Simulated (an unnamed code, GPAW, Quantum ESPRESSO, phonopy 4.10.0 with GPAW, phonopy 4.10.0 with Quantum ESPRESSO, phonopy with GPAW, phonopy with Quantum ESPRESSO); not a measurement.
# NaSrH3 (Pm-3m): converging finite-displacement phonons

Which setting is enough for the force constants of NaSrH3 (Pm-3m)?

Main program and level: Quantum ESPRESSO 7.5; DFT LDA, plane waves, GBRV ultrasoft pseudopotentials (first level).

The structure was built from a prototype and need not be the compound's stable phase.

### Step 1. The structure

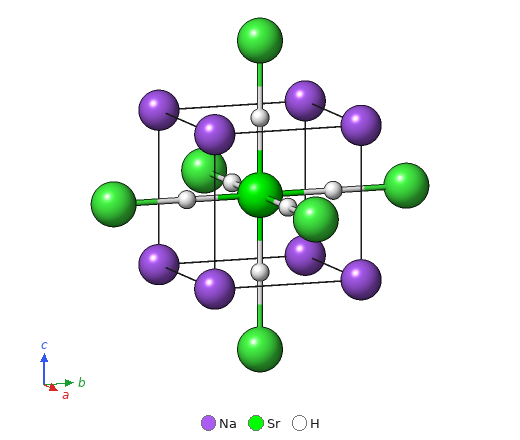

The cell as given, slightly off an axis (sodium purple, strontium green, hydrogen white). Some periodic images of atoms are drawn too.

### Step 2. A probe with smearing

A cheap run with smearing and empty bands tells whether the crystal has a gap, which sets the smearing width and the k meshes later on.

This step: DFT LDA, scalar-relativistic, plane waves, PAW; PAW set soft_1 (unnamed code).

Input file input.yaml:

```yaml
crystal:
  lattice:
    - [4.9588, 0.0, 0.0]
    - [0.0, 4.9588, 0.0]
    - [0.0, 0.0, 4.9588]
  atoms:
    - { symbol: Na, position: [0.0, 0.0, 0.0] }
    - { symbol: Sr, position: [0.5, 0.5, 0.5] }
    - { symbol: H, position: [0.5, 0.5, 0.0] }
    - { symbol: H, position: [0.5, 0.0, 0.5] }
    - { symbol: H, position: [0.0, 0.5, 0.5] }
kpoints:
  mp_grid: { grid: [4, 4, 4] }
hamiltonian:
  xc: lda
  pseudopotentials: { kind: paw, paw: { folder: soft_1 }, xc_functional: pbe }
scf:
  occupations: { method: gaussian, width: 0.1 }
output:
  forces: true
  stress: true
  eigenvalues: true
```

Command:

```console
$ dft run input.yaml --threads 4 --pin off --max-ram 9216MiB --backend cpu --events-out ev --progress --plain --runs-dir out
```

Numbers of over 12 decimals in the logs are rounded to 6 here.

Log:

```text
Engine: dft, aarch64-unknown-linux-gnu
Pseudopotentials: kind: paw
Pseudopotential: Na, paw, valence charge 9, recommended cutoff 420 eV (normal), soft_1/Na.paw
Pseudopotential: Sr, paw, valence charge 10, recommended cutoff 420 eV (normal), soft_1/Sr.paw
Pseudopotential: H, paw, valence charge 1, recommended cutoff 420 eV (normal), soft_1/H.paw
Functional definition: SPW92
  exchange = slater_x
  correlation = pw_c
Crystal: 5 atoms, lattice volume = 121.935 Å³
Basis set: ecut = 420 eV, 2373 PW (Γ)
Bands: 16, of which v1, the nominal top of the filled ones, is band 11 counted from 1 (10 counted from 0)
Symmetry: 48 space group operations
Space group: Pm-3m (ITA 221), of the structure as read, at distance tolerance 5.0e-5 Å
k-points: 10 of 64
Non-local potential: Na, projectors of the file, l = 0: 3, l = 1: 2, l = 2: 1
Non-local potential: Sr, projectors of the file, l = 0: 3, l = 1: 2, l = 2: 2
[...]
Σ components = -4958.173790   (vs F -4958.173790, Δ=0.00e0)
--- Forces (eV/Å), atoms counted from 1 ---
  atom   1  Na    -0.00000000     0.00000000    -0.00000000
  atom   2  Sr    -0.00000000     0.00000000     0.00000000
  atom   3  H      0.00000000     0.00000000    -0.00000000
  atom   4  H      0.00000000    -0.00000000    -0.00000000
  atom   5  H      0.00000000     0.00000000    -0.00000000
  max |Σ_I F_I| component: 5.09e-31 eV/Å
--- Stress (GPa, compression-positive) ---
       -3.639485       0.000000      -0.000000
        0.000000      -3.639485       0.000000
        0.000000       0.000000      -3.639485
  P = ⅓ Tr σ = -3.6395 GPa (-36.395 kbar)
--- Band table (eV; the first three rows and the last of 10) ---
  k-point 0: bands = [... 7 lower, -15.3971, -2.6579, -0.5597, -0.5597, 4.6508, 5.4208, 5.4208, 5.4208]
  k-point 1: bands = [... 7 lower, -15.3961, -2.3218, -0.5540, -0.5046, 3.6988, 4.9689, 4.9689, 6.1880]
  k-point 2: bands = [... 7 lower, -15.3950, -1.8390, -0.7510, -0.4469, 3.5932, 4.6886, 4.6886, 5.7355]
  k-point 9: bands = [... 7 lower, -15.4398, -0.0412, -0.0412, -0.0412, 2.8294, 2.8294, 2.8294, 4.0850]
[key lines of the parts left out:]
SCF converged after 8 iterations
Free energy (F): -4958.173790 eV
Fermi energy:    0.903845 eV
```

The job ended after 1.1 s (4 threads of Arm Neoverse V1, shared host; peak memory 0.31 GiB).

Worked out from the results:

- pressure: -3.639 GPa
- gap on the k-mesh: 1.890 eV
- volume per atom: 24.39 Å³

A gap of 1.9 eV opens on this mesh, so the crystal is taken as an insulator; the start stands at -3.6 GPa.

### Step 3. The level's own cell, Quantum ESPRESSO LDA

A level has its own equilibrium cell, which is sought here; levels that aren't relaxed below take the first one's cell. Plane waves with GBRV ultrasoft potentials: the basis doesn't move with the atoms and converges with the cutoff.

This step: DFT LDA, plane waves, GBRV ultrasoft pseudopotentials (Quantum ESPRESSO 7.5).

Input file relax.py:

```python
import os
import numpy as np
from ase.io import read, write
from ase.calculators.espresso import Espresso, EspressoProfile
from ase.constraints import FixSymmetry
from ase.optimize import BFGS
from ase.filters import FrechetCellFilter

def calculator(label):
    return Espresso(profile=EspressoProfile(command='mpirun -n 4 pw.x -nk 4', pseudo_dir=os.path.abspath('pseudo')), directory=label,
                    pseudopotentials={'Na': 'Na.upf', 'Sr': 'Sr.upf', 'H': 'H.upf'}, kpts=(6, 6, 6),
                    input_data=dict(ecutwfc=61.0, ecutrho=366.0, occupations='smearing', smearing='gaussian', degauss=0.002, conv_thr=1e-10,
                                    mixing_beta=0.7, electron_maxstep=200, tprnfor=True, tstress=True, disk_io='none'))

atoms = read('POSCAR')
atoms.set_constraint(FixSymmetry(atoms, symprec=1e-3))
atoms.calc = calculator('relax')
opt = BFGS(FrechetCellFilter(atoms), trajectory='relax.traj')
if not opt.run(fmax=0.002, steps=80):
    raise RuntimeError('relaxation not converged')
print('cell', atoms.cell.cellpar().round(4), 'volume per atom', round(atoms.get_volume() / len(atoms), 4))
```

Input file POSCAR:

```
Na Sr H 
 1.0000000000000000
     4.9588000000000001    0.0000000000000000    0.0000000000000000
     0.0000000000000000    4.9588000000000001    0.0000000000000000
     0.0000000000000000    0.0000000000000000    4.9588000000000001
 Na  Sr  H  
   1   1   3
Direct
  0.0000000000000000  0.0000000000000000  0.0000000000000000
  0.5000000000000000  0.5000000000000000  0.5000000000000000
  0.5000000000000000  0.5000000000000000  0.0000000000000000
  0.5000000000000000  0.0000000000000000  0.5000000000000000
  0.0000000000000000  0.5000000000000000  0.5000000000000000
```

Command:

```console
$ python relax.py
```

Log:

```text
[clock times left out]
Step          Energy          fmax
BFGS:    0    -2296.809803        0.555592
BFGS:    1    -2296.822909        0.546579
BFGS:    2    -2297.076169        0.291670
BFGS:    3    -2297.158823        0.023928
BFGS:    4    -2297.159458        0.002424
BFGS:    5    -2297.159461        0.000035
cell [ 4.5829  4.5829  4.5829 90.     90.     90.    ] volume per atom 19.2508
```

Relaxation path:

```csv
step,energy less that of the first step (eV),volume (Å³)
1,0.0000,121.94
2,-0.0131,121.36
3,-0.2664,107.63
4,-0.3490,95.46
5,-0.3497,96.33
6,-0.3497,96.25
```

```csv
"conventional cell, symmetrised",before,after,change
a (Å),4.959,4.583,-7.6 %
b (Å),4.959,4.583,-7.6 %
c (Å),4.959,4.583,-7.6 %
volume (Å³/atom),24.39,19.25,-21.1 %
```

The relaxed structure:

```
Na Sr H
1.0
     4.58289    0.00000    0.00000
     0.00000    4.58289    0.00000
     0.00000    0.00000    4.58289
Na Sr H
1 1 3
Direct
  0.00000 0.00000 0.00000
  0.50000 0.50000 0.50000
  0.50000 0.50000 0.00000
  0.50000 0.00000 0.50000
  0.00000 0.50000 0.50000
```

Worked out from the results:

```
volume per atom : 19.25 Å³
```

The cutoff is raised for this step, since the stress converges more slowly than the forces and a low one would shrink the cell.

### Step 4. Displaced cells, Quantum ESPRESSO LDA (own cell)

At the zone centre all cells move alike, so single atoms of the unit cell are moved, by 0.02 Å along the few directions that symmetry leaves unlike. A plane-wave run of another program serves as the yardstick of the series.

Input file forces.py:

```python
import os
import numpy as np
from ase.io import read, write
from ase.calculators.espresso import Espresso, EspressoProfile
from glob import glob

def calculator(label):
    return Espresso(profile=EspressoProfile(command='mpirun -n 4 pw.x -nk 4', pseudo_dir=os.path.abspath('pseudo')), directory=label,
                    pseudopotentials={'Na': 'Na.upf', 'Sr': 'Sr.upf', 'H': 'H.upf'}, kpts=(6, 6, 6),
                    input_data=dict(ecutwfc=45.0, ecutrho=270.0, occupations='smearing', smearing='gaussian', degauss=0.002, conv_thr=1e-10,
                                    mixing_beta=0.7, electron_maxstep=200, tprnfor=True, tstress=False, disk_io='none'))

forces = []
for name in sorted(glob('POSCAR-*')):
    atoms = read(name, format='vasp')
    atoms.calc = calculator(name.replace('POSCAR', 'disp'))
    forces.append(atoms.get_forces())
    print(name, 'energy', round(atoms.get_potential_energy(), 6), 'eV  largest force', round(float(abs(forces[-1]).max()), 5), 'eV/A', flush=True)
np.save('forces.npy', np.array(forces))
```

Input file POSCAR:

```
Na Sr H 
 1.0000000000000000
     4.5828917999999979    0.0000000000000000    0.0000000000000000
     0.0000000000000000    4.5828917999999979    0.0000000000000000
     0.0000000000000000    0.0000000000000000    4.5828917999999979
 Na  Sr  H  
   1   1   3
Direct
  0.0000000000000000  0.0000000000000000  0.0000000000000000
  0.4999999999999999  0.4999999999999999  0.4999999999999999
  0.4999999999999999  0.4999999999999999  0.0000000000000000
  0.4999999999999999  0.0000000000000000  0.4999999999999999
  0.0000000000000000  0.4999999999999999  0.4999999999999999
```

Input file displace.py:

```python
import phonopy
from phonopy.interface.calculator import read_crystal_structure, write_supercells_with_displacements

cell, info = read_crystal_structure('POSCAR', interface_mode='vasp')
ph = phonopy.Phonopy(cell, supercell_matrix=[1, 1, 1], primitive_matrix='P')
ph.generate_displacements(distance=0.02)
write_supercells_with_displacements('vasp', ph.supercell, ph.supercells_with_displacements)
ph.save('phonopy_disp.yaml')
print(len(ph.supercells_with_displacements), 'displaced supercells of', len(ph.supercell), 'atoms')
```

Command:

```console
$ python displace.py
$ python forces.py
```

Log:

```text
POSCAR-001 energy -2297.157378 eV  largest force 0.01685 eV/A
POSCAR-002 energy -2297.15598 eV  largest force 0.13804 eV/A
POSCAR-003 energy -2297.156764 eV  largest force 0.08633 eV/A
```

The largest force components lie between 0.017 and 0.14 eV/Å. The forces are taken at 45 Ry, well under the cutoff of the relaxation, so they carry a larger basis error.

### Step 5. From forces to phonons, Quantum ESPRESSO LDA (own cell)

Forces over shifts give the constants, symmetry fills in the rest, and the drift of the forces is removed so that the acoustic modes vanish at Γ.

Input file phonons.py:

```python
import numpy as np
import phonopy

ph = phonopy.load('phonopy_disp.yaml', produce_fc=False, is_nac=False)
f = np.load('forces.npy')
ph.forces = f - f.mean(axis=1, keepdims=True)
ph.produce_force_constants()
ph.symmetrize_force_constants()
ph.run_qpoints([[0, 0, 0]])
print('THz', np.round(ph.qpoints.frequencies[0], 3))
ph.set_irreps([0, 0, 0], degeneracy_tolerance=0.05)
ph.show_irreps()
```

Command:

```console
$ python phonons.py
```

Log:

```text
THz [-11.612 -11.612 -11.612  -9.561  -9.561  -9.561  -0.     -0.      0.
   5.079   5.079   5.079  38.688  38.688  38.688]

-------------------------------
  Irreducible representations
-------------------------------
q-point: [0. 0. 0.]
Point group: m-3m
Point group at q-point: m-3m

Original rotation matrices:

     1         2         3         4         5         6
 --------  --------  --------  --------  --------  --------
  1  0  0  -1  0  0   0 -1  0   0  1  0  -1  0  0   1  0  0
  0  1  0   0 -1  0   1  0  0  -1  0  0   0 -1  0   0  1  0
  0  0  1   0  0 -1   0  0  1   0  0 -1   0  0  1   0  0 -1

     7         8         9        10        11        12
 --------  --------  --------  --------  --------  --------
  0  1  0   0 -1  0   1  0  0  -1  0  0   0 -1  0   0  1  0
 -1  0  0   1  0  0   0 -1  0   0  1  0  -1  0  0   1  0  0
  0  0  1   0  0 -1   0  0 -1   0  0  1   0  0 -1   0  0  1

    13        14        15        16        17        18
 --------  --------  --------  --------  --------  --------
 -1  0  0   1  0  0   0  1  0   0 -1  0   0  0  1   0  0 -1
  0  1  0   0 -1  0   1  0  0  -1  0  0   1  0  0  -1  0  0
  0  0 -1   0  0  1   0  0 -1   0  0  1   0  1  0   0 -1  0

    19        20        21        22        23        24
 --------  --------  --------  --------  --------  --------
  0  0  1   0  0 -1   0  0  1   0  0 -1   0  0  1   0  0 -1
  0 -1  0   0  1  0  -1  0  0   1  0  0   0  1  0   0 -1  0
  1  0  0  -1  0  0   0 -1  0   0  1  0  -1  0  0   1  0  0

    25        26        27        28        29        30
 --------  --------  --------  --------  --------  --------
  0  0 -1   0  0  1   0  0 -1   0  0  1   0  0 -1   0  0  1
  1  0  0  -1  0  0   0 -1  0   0  1  0  -1  0  0   1  0  0
  0 -1  0   0  1  0  -1  0  0   1  0  0   0  1  0   0 -1  0

    31        32        33        34        35        36
 --------  --------  --------  --------  --------  --------
  0  0 -1   0  0  1   0  1  0   0 -1  0   1  0  0  -1  0  0
[...]
37        38        39        40        41        42
 --------  --------  --------  --------  --------  --------
[...]
43        44        45        46        47        48
 --------  --------  --------  --------  --------  --------
[...]
Transformation matrix:

 1.000  0.000  0.000
 0.000  1.000  0.000
 0.000  0.000  1.000

Rotation matrices after transformation matrix:

     E         i        C4        S4       C4^2       sgh
 --------  --------  --------  --------  --------  --------
[...]
C4        S4       C4^2       sgh       C2        sgd
 --------  --------  --------  --------  --------  --------
[...]
C4^2       sgh       C2        sgd       C3        S6
 --------  --------  --------  --------  --------  --------
[...]
C2        sgd       C3        S6        C4        S4
 --------  --------  --------  --------  --------  --------
[...]
C3        S6        C2        sgd       C3        S6
 --------  --------  --------  --------  --------  --------
[...]
C4        S4        C3        S6        C4        S4
 --------  --------  --------  --------  --------  --------
[...]
0  1  0   0 -1  0   0  0  1   0  0 -1   0  0  1   0  0 -1
  1  0  0  -1  0  0   1  0  0  -1  0  0   0 -1  0   0  1  0

    C3        S6        C2        sgd       C3        S6
 --------  --------  --------  --------  --------  --------
  0 -1  0   0  1  0  -1  0  0   1  0  0   0 -1  0   0  1  0
  0  0  1   0  0 -1   0  0  1   0  0 -1   0  0 -1   0  0  1
 -1  0  0   1  0  0   0  1  0   0 -1  0   1  0  0  -1  0  0

    C2        sgd       C3        S6        C4        S4
 --------  --------  --------  --------  --------  --------
 -1  0  0   1  0  0   0  1  0   0 -1  0   1  0  0  -1  0  0
  0  0 -1   0  0  1   0  0 -1   0  0  1   0  0 -1   0  0  1
  0 -1  0   0  1  0  -1  0  0   1  0  0   0  1  0   0 -1  0

Character table:

  1 ( -11.612): T2u
    ( 3,   0.0) ( 3, 180.0) ( 1, 180.0) ( 1,   0.0) ( 1, 180.0) ( 1,   0.0)
    ( 1, 180.0) ( 1,   0.0) ( 1, 180.0) ( 1,   0.0) ( 1,   0.0) ( 1, 180.0)
    ( 1, 180.0) ( 1,   0.0) ( 1,   0.0) ( 1, 180.0) ( 0,   0.0) ( 0,   0.0)
    ( 1,   0.0) ( 1, 180.0) ( 0,   0.0) ( 0,   0.0) ( 1, 180.0) ( 1,   0.0)
    ( 0,   0.0) ( 0,   0.0) ( 1,   0.0) ( 1, 180.0) ( 0,   0.0) ( 0,   0.0)
    ( 1, 180.0) ( 1,   0.0) ( 0,   0.0) ( 0,   0.0) ( 1, 180.0) ( 1,   0.0)
    ( 0,   0.0) ( 0,   0.0) ( 1,   0.0) ( 1, 180.0) ( 0,   0.0) ( 0,   0.0)
    ( 1,   0.0) ( 1, 180.0) ( 0,   0.0) ( 0,   0.0) ( 1, 180.0) ( 1,   0.0)

  4 (  -9.561): T1u
    ( 3,   0.0) ( 3, 180.0) ( 1,   0.0) ( 1, 180.0) ( 1, 180.0) ( 1,   0.0)
    ( 1,   0.0) ( 1, 180.0) ( 1, 180.0) ( 1,   0.0) ( 1, 180.0) ( 1,   0.0)
    ( 1, 180.0) ( 1,   0.0) ( 1, 180.0) ( 1,   0.0) ( 0,   0.0) ( 0,   0.0)
    ( 1, 180.0) ( 1,   0.0) ( 0,   0.0) ( 0,   0.0) ( 1,   0.0) ( 1, 180.0)
    ( 0,   0.0) ( 0,   0.0) ( 1, 180.0) ( 1,   0.0) ( 0,   0.0) ( 0,   0.0)
    ( 1,   0.0) ( 1, 180.0) ( 0,   0.0) ( 0,   0.0) ( 1,   0.0) ( 1, 180.0)
    ( 0,   0.0) ( 0,   0.0) ( 1, 180.0) ( 1,   0.0) ( 0,   0.0) ( 0,   0.0)
    ( 1, 180.0) ( 1,   0.0) ( 0,   0.0) ( 0,   0.0) ( 1,   0.0) ( 1, 180.0)

  7 (  -0.000): T1u
[...]
10 (   5.079): T1u
[...]
13 (  38.688): T1u
    ( 3,   0.0) ( 3, 180.0) ( 1,   0.0) ( 1, 180.0) ( 1, 180.0) ( 1,   0.0)
    ( 1,   0.0) ( 1, 180.0) ( 1, 180.0) ( 1,   0.0) ( 1, 180.0) ( 1,   0.0)
    ( 1, 180.0) ( 1,   0.0) ( 1, 180.0) ( 1,   0.0) ( 0,   0.0) ( 0,   0.0)
    ( 1, 180.0) ( 1,   0.0) ( 0,   0.0) ( 0,   0.0) ( 1,   0.0) ( 1, 180.0)
    ( 0,   0.0) ( 0,   0.0) ( 1, 180.0) ( 1,   0.0) ( 0,   0.0) ( 0,   0.0)
    ( 1,   0.0) ( 1, 180.0) ( 0,   0.0) ( 0,   0.0) ( 1,   0.0) ( 1, 180.0)
    ( 0,   0.0) ( 0,   0.0) ( 1, 180.0) ( 1,   0.0) ( 0,   0.0) ( 0,   0.0)
    ( 1, 180.0) ( 1,   0.0) ( 0,   0.0) ( 0,   0.0) ( 1,   0.0) ( 1, 180.0)
```

Numbers from this step:

| Property | Result |
| --- | --- |
| highest optical zone-centre mode (no LO-TO term) | 1290 cm⁻¹ |
| lowest optical zone-centre mode | -387.3 cm⁻¹ |

No LO-TO term; unit eigenvectors of the mass-weighted matrix. The modes at Γ (shares of kinetic energy by element, %) (negative means imaginary):

```csv
mode,frequency (cm⁻¹),symmetry,Na %,Sr %,H %
1,-387.3,T2u,0,0,100
2,-387.3,T2u,0,0,100
3,-387.3,T2u,0,0,100
4,-318.9,T1u,20,1,79
5,-318.9,T1u,20,1,79
6,-318.9,T1u,20,1,79
7,0.0,T1u,20,77,3
8,0.0,T1u,20,77,3
9,0.0,T1u,20,77,3
10,169.4,T1u,60,21,19
11,169.4,T1u,60,21,19
12,169.4,T1u,60,21,19
13,1290.5,T1u,0,1,99
14,1290.5,T1u,0,1,99
15,1290.5,T1u,0,1,99
```

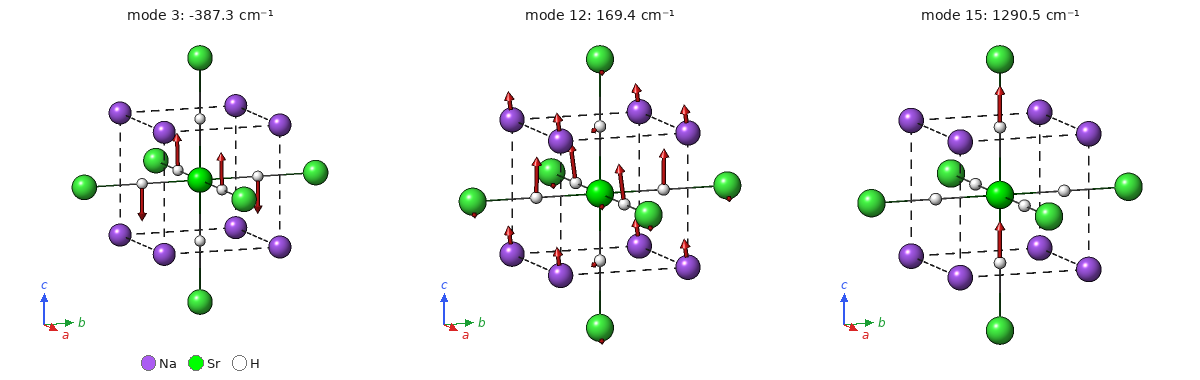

Displacement patterns of modes 3, 12 and 15 at Γ; arrows are exaggerated. Some periodic images of atoms are drawn too.

The lowest optical mode at Γ is imaginary, 387i cm⁻¹.

### Step 6. Displaced cells, smearing 0.1 eV

With a gap this wide the smearing should not matter, which the series tests. Plane waves don't move with the atoms and converge with the cutoff; the PAW setups add fixed atomic parts.

This step: DFT LDA, scalar-relativistic, plane waves, GPAW PAW setups (GPAW 26.7.0).

Input file forces.py:

```python
import os
import numpy as np
from ase.io import read, write
from gpaw import GPAW, PW, FermiDirac
from glob import glob
from ase.parallel import parprint, world

def calculator(label):
    return GPAW(mode=PW(650), xc='LDA', kpts={'size': (6, 6, 6), 'gamma': True}, occupations=FermiDirac(0.1),
                convergence={'forces': 1e-4, 'density': 1e-7}, maxiter=200, txt=label + '.txt')

forces = []
for name in sorted(glob('POSCAR-*')):
    atoms = read(name, format='vasp')
    atoms.calc = calculator(name.replace('POSCAR', 'disp'))
    forces.append(atoms.get_forces())
    parprint(name, 'energy', round(atoms.get_potential_energy(), 6), 'eV  largest force', round(float(abs(forces[-1]).max()), 5), 'eV/A', flush=True)
if world.rank == 0:
    np.save('forces.npy', np.array(forces))
```

POSCAR is that of step 4.

displace.py is that of step 4.

Command:

```console
$ python displace.py
$ mpirun -n 4 gpaw python forces.py
```

Log:

```text
POSCAR-001 energy -14.612079 eV  largest force 0.01681 eV/A
POSCAR-002 energy -14.610629 eV  largest force 0.13943 eV/A
POSCAR-003 energy -14.611446 eV  largest force 0.08739 eV/A
```

The largest force components lie between 0.017 and 0.14 eV/Å.

### Step 7. Force constants by phonopy, smearing 0.1 eV

phonons.py is that of step 5.

Command:

```console
$ python phonons.py
```

Log:

```text
THz [-11.632 -11.632 -11.632  -9.571  -9.571  -9.571  -0.      0.      0.
   5.068   5.068   5.068  38.926  38.926  38.926]

-------------------------------
  Irreducible representations
-------------------------------
q-point: [0. 0. 0.]
Point group: m-3m
Point group at q-point: m-3m

Original rotation matrices:

     1         2         3         4         5         6
 --------  --------  --------  --------  --------  --------
  1  0  0  -1  0  0   0 -1  0   0  1  0  -1  0  0   1  0  0
  0  1  0   0 -1  0   1  0  0  -1  0  0   0 -1  0   0  1  0
  0  0  1   0  0 -1   0  0  1   0  0 -1   0  0  1   0  0 -1

     7         8         9        10        11        12
 --------  --------  --------  --------  --------  --------
[...]
13        14        15        16        17        18
 --------  --------  --------  --------  --------  --------
[...]
37        38        39        40        41        42
[...]
43        44        45        46        47        48
[...]
Transformation matrix:

 1.000  0.000  0.000
[...]
C2        sgd       C3        S6        C4        S4
[...]
C3        S6        C2        sgd       C3        S6
[...]
C4        S4        C3        S6        C4        S4
[...]
C3        S6        C2        sgd       C3        S6
 --------  --------  --------  --------  --------  --------
[...]
C2        sgd       C3        S6        C4        S4
 --------  --------  --------  --------  --------  --------
[...]
0  0 -1   0  0  1   0  0 -1   0  0  1   0  0 -1   0  0  1
  0 -1  0   0  1  0  -1  0  0   1  0  0   0  1  0   0 -1  0

Character table:

  1 ( -11.632): T2u
    ( 3,   0.0) ( 3, 180.0) ( 1, 180.0) ( 1,   0.0) ( 1, 180.0) ( 1,   0.0)
    ( 1, 180.0) ( 1,   0.0) ( 1, 180.0) ( 1,   0.0) ( 1,   0.0) ( 1, 180.0)
    ( 1, 180.0) ( 1,   0.0) ( 1,   0.0) ( 1, 180.0) ( 0,   0.0) ( 0,   0.0)
[...]
4 (  -9.571): T1u
[...]
7 (   0.000): T1u
[...]
10 (   5.068): T1u
[...]
13 (  38.926): T1u
[...]
( 0,   0.0) ( 0,   0.0) ( 1, 180.0) ( 1,   0.0) ( 0,   0.0) ( 0,   0.0)
    ( 1, 180.0) ( 1,   0.0) ( 0,   0.0) ( 0,   0.0) ( 1,   0.0) ( 1, 180.0)
```

The highest optical mode goes from 1290 cm⁻¹ in the first run to 1298 cm⁻¹ in the same cell.

(Continued in part 2 of 2.)

[Host names and launcher messages were left out of these logs when they were recorded.]

[Logs are printed without paths, hosts, clocks, repeated set-up lines and the standing remarks that a program may print on its own settings, such as how far it seeks lower states.]

[Hosts, paths, dates, database ids (printed as entryN), source tags and the programs' standing remarks are cut or masked in the printed files.]
